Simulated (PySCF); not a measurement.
**C3H9N3Si2: density, localisation and related maps**

The calculation's input:

```
{"job": {"kind": "nmr", "xc": "PBE0", "basis": "pcSseg-1"}, "charge": 0, "multiplicity": 1}
C      2.353135     0.105207     0.259721
N      0.973083    -0.048703    -0.108035
C      0.123077     1.062584     0.259830
Si    -1.644578     0.671314    -0.327485
C     -2.855518     0.816865     1.093839
N     -3.613184     0.908576     1.948094
N     -1.365267    -0.969581    -0.735128
Si     0.278487    -1.531995    -0.595312
H      2.915786    -0.761114    -0.079571
H      2.475260     0.196376     1.346475
H      2.776000     1.003715    -0.203029
H      0.507577     1.977335    -0.206842
H      0.165836     1.230797     1.345228
H     -2.149507     1.506609    -1.421876
H     -2.084057    -1.583456    -1.070245
H      0.331384    -2.626190     0.383827
H      0.805488    -1.946310    -1.899401
```

Command:

```sh
OMP_NUM_THREADS=1 python probes_run.py task.json out
```

Geometry: GFN2-xTB.

Computed with PBE0/pcSseg-1, SCF density, gas phase, non-relativistic in PySCF 2.14.0.

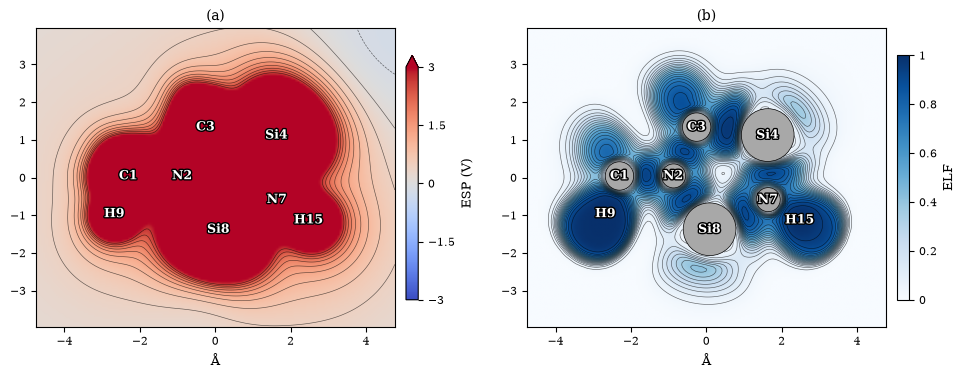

Figure 1. (a) molecular electrostatic potential; (b) electron localisation function on the plane of atoms Si4, N7 and Si8. Grey discs cover the atomic cores in the ELF map.

### Read the bonding off the picture.

- The plane passes through C, N, Si and H nuclei.
- Si–N (1.71 Å): the ELF peaks at about 0.90 between the atoms: a polar covalent bond.
- N–H (1.00 Å): the ELF climbs to about 1 towards the hydrogen, as it does in any bond to H: a covalent bond by its length.
- C–H (1.09 Å): the ELF climbs to about 1 towards the hydrogen (a covalent bond by its length).
- The potential has no marked negative region in this plane.

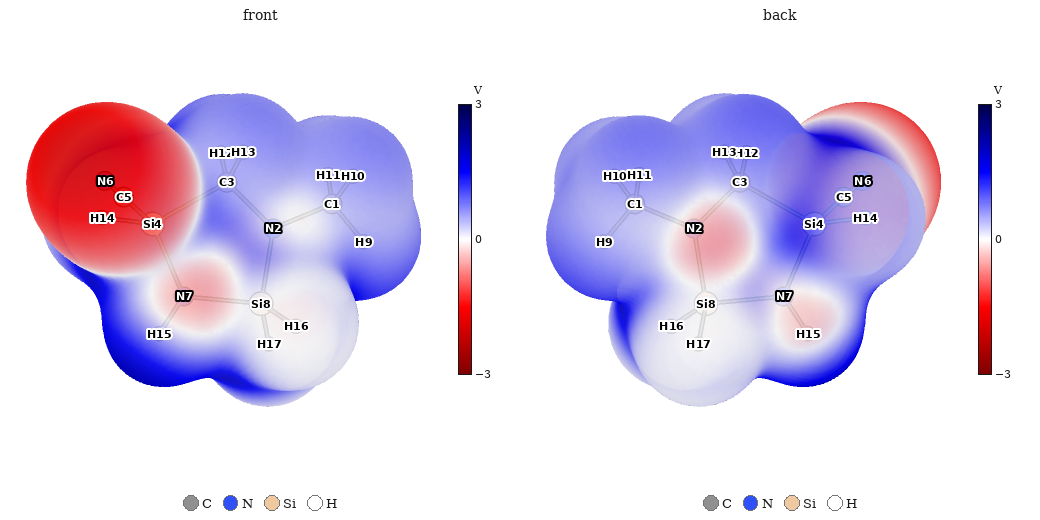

Figure 2. The molecular electrostatic potential painted on the density surface at 0.002 e/bohr³, seen from the front and from behind; the colour scale runs from red (negative) to blue (positive).

### Where is the surface potential most negative and most positive?

The most negative region (about −1.8 V) lies over N6, the most positive (about +2.0 V) over H15. N6 is a likely acceptor of a hydrogen bond.

### What dipole moment does the calculation give?

Its dipole moment is 3.82 D.

Run time: the PBE0/pcSseg-1 NMR shielding run behind this (17 atoms in its input) needed 71 s on one thread of Arm Neoverse N1, with a peak memory of 0.86 GiB. The host was shared with other jobs.
